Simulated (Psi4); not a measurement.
**CHO (charge +1): single-point calculation**

The run: single-point calculation of CHO, charge +1, SMILES C#[O+]. Method and program: LCCD/6-311+G**, RHF (Psi4 1.11).

The run did not end well. The geometry comes from this level: GFN2-xTB.

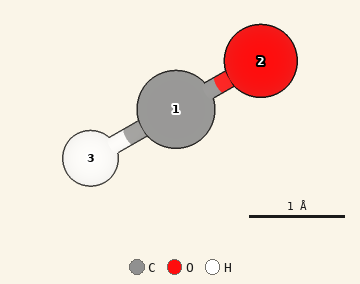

Fig. 1: The structure (ball-and-stick view, seen at an oblique angle; atoms are numbered from 1 in the order of the input). Bond lengths as drawn: C–H 1.10 Å and C–O 1.09 Å.

Input (cho.py)
```python
import psi4

psi4.set_memory('1600 MB')
psi4.set_num_threads(1)
psi4.core.set_output_file('cho.out', False)

mol = psi4.geometry("""
1 1
C      0.000660     0.002380     0.000800
O      0.164200     1.060720     0.207090
H     -0.164860    -1.063100    -0.207890
""")

options = {'basis': '6-311+G**', 'reference': 'rhf', 'scf_type': 'df', 'freeze_core': True, 'cc_type': 'conv', 'diis': False, 'scf_initial_accelerator': 'none', 'guess': 'core', 'maxiter': 75}
psi4.set_options(options)

energy_value, wavefunction = psi4.energy("lccd", return_wfn=True)
print(f'lccd energy: {energy_value:.10f} Eh')
```

Machine: 1 thread of Intel Xeon (Sapphire Rapids), 16 GiB of memory available, shared host.

Launched with:
```bash
python cho.py
```

Log
```
=> Loading Basis Set <=

    Name: 6-311+G**
    Role: ORBITAL
    Keyword: BASIS

         ---------------------------------------------------------
                                   SCF
                              RHF Reference
                        1 Threads,   1525 MiB Core
         ---------------------------------------------------------

  ==> Geometry <==

    Molecular point group: cs
    Full point group: Cs

    Geometry (in Angstrom), charge = 1, multiplicity = 1:

       Center              X                  Y                   Z               Mass
    ------------   -----------------  -----------------  -----------------  -----------------
         C            0.135785912380    -0.546681115704     0.000000000000    12.000000000000
         O           -0.127193638843     0.511726276059     0.000000000000    15.994914619570
         H            0.401875754161    -1.612228962119     0.000000000000     1.007825032230

  Running in cs symmetry.

  Rotational constants: A = 13949201.42320  B =      1.52734  C =      1.52734 [cm^-1]
  Rotational constants: A = 418186538179.67902  B =  45788.60112  C =  45788.59611 [MHz]
  Nuclear repulsion =   28.115675119021063

  Charge       = 1
  Multiplicity = 1
  Electrons    = 14
  Nalpha       = 7
  Nbeta        = 7

  ==> Algorithm <==

  SCF Algorithm Type is DF.
  DIIS disabled.
  MOM disabled.
  Fractional occupation disabled.
  Guess Type is CORE.
  Energy threshold   = 1.00e-08
  Density threshold  = 1.00e-08
  Integral threshold = 1.00e-12

  ==> Primary Basis <==

  Basis Set: 6-311+G**
    Blend: 6-311+G**
    Number of shells: 24
    Number of basis functions: 50
    Number of Cartesian functions: 52
    Spherical Harmonics?: true
    Max angular momentum: 2

   => Loading Basis Set <=

    Name: (6-311+G** AUX)
    Role: JKFIT
    Keyword: DF_BASIS_SCF

  ==> Integral Setup <==

  DFHelper Memory: AOs need 0.005 GiB; user supplied 1.118 GiB.
  SCF_SUBTYPE=INCORE selected. In-core MEM_DF algorithm will be used.
  Using in-core AOs.

  ==> MemDFJK: Density-Fitted J/K Matrices <==

    J tasked:                   Yes
    K tasked:                   Yes
    wK tasked:                   No
    Memory [MiB]:              1144
    Algorithm:                 Core
    Schwarz Cutoff:           1E-12
    Mask sparsity (%):       0.0000
    Fitting Condition:        1E-10

   => Auxiliary Basis Set <=

  Basis Set: (6-311+G** AUX)
    Blend: HEAVY-AUG-CC-PVTZ-JKFIT
    Number of shells: 70
    Number of basis functions: 238
    Number of Cartesian functions: 297
    Spherical Harmonics?: true
    Max angular momentum: 4

  Minimum eigenvalue in the overlap matrix is 1.8487295131E-03.
  Reciprocal condition number of the overlap matrix is 3.4718836071E-04.
    Using symmetric orthogonalization.

  ==> Pre-Iterations <==

  SCF Guess: Core (One-Electron) Hamiltonian.

   -------------------------------------------------------
    Irrep   Nso     Nmo     Nalpha   Nbeta   Ndocc  Nsocc
   -------------------------------------------------------
     A'        37      37       6       6       6       0
     A"        13      13       1       1       1       0
   -------------------------------------------------------
    Total      50      50       7       7       7       0
   -------------------------------------------------------

  ==> Iterations <==

                           Total Energy        Delta E     RMS |[F,P]|

   @DF-RHF iter   1:   -93.40575603446075   -9.34058e+01   2.22661e-01
   @DF-RHF iter   2:   -97.41527716806451   -4.00952e+00   9.76393e-02
   @DF-RHF iter   3:  -103.18721579570273   -5.77194e+00   1.29794e-01
   @DF-RHF iter   4:   -99.95425228933129    3.23296e+00   9.42392e-02
   @DF-RHF iter   5:  -102.41802964221029   -2.46378e+00   1.20100e-01
   @DF-RHF iter   6:  -100.05697109141055    2.36106e+00   1.00712e-01
   @DF-RHF iter   7:  -102.60790835392268   -2.55094e+00   1.16925e-01
   @DF-RHF iter   8:  -100.11985093679198    2.48806e+00   1.01104e-01
   @DF-RHF iter   9:  -102.64357168815594   -2.52372e+00   1.16498e-01
   @DF-RHF iter  10:  -100.13113192532626    2.51244e+00   1.01105e-01
[... 55 lines of further cycles ...]
   @DF-RHF iter  66:  -100.13267090177770    2.51587e+00   1.01103e-01
   @DF-RHF iter  67:  -102.64854273312429   -2.51587e+00   1.16444e-01
   @DF-RHF iter  68:  -100.13267090177769    2.51587e+00   1.01103e-01
   @DF-RHF iter  69:  -102.64854273312432   -2.51587e+00   1.16444e-01
   @DF-RHF iter  70:  -100.13267090177760    2.51587e+00   1.01103e-01
   @DF-RHF iter  71:  -102.64854273312434   -2.51587e+00   1.16444e-01
   @DF-RHF iter  72:  -100.13267090177783    2.51587e+00   1.01103e-01
   @DF-RHF iter  73:  -102.64854273312436   -2.51587e+00   1.16444e-01
   @DF-RHF iter  74:  -100.13267090177789    2.51587e+00   1.01103e-01
   @DF-RHF iter  75:  -102.64854273312432   -2.51587e+00   1.16444e-01

PsiException: Could not converge SCF iterations in 75 iterations.

  Failed to converge.
```

Standard output
```
Traceback (most recent call last):
  [frames left out]
psi4.driver.p4util.exceptions.SCFConvergenceError: Could not converge SCF iterations in 75 iterations.
```

Outcome

- outcome: not converged
- wall time: 1.4 s
- peak memory: 0.16 GiB

Some settings of this run were drawn to be unusual or wrong (diis set to false; scf_initial_accelerator set to none; guess set to core; maxiter set to 75). The run did not converge: “psi4.driver.p4util.exceptions.SCFConvergenceError: Could not converge SCF iterations in 75 iterations.” Its last values are not results.
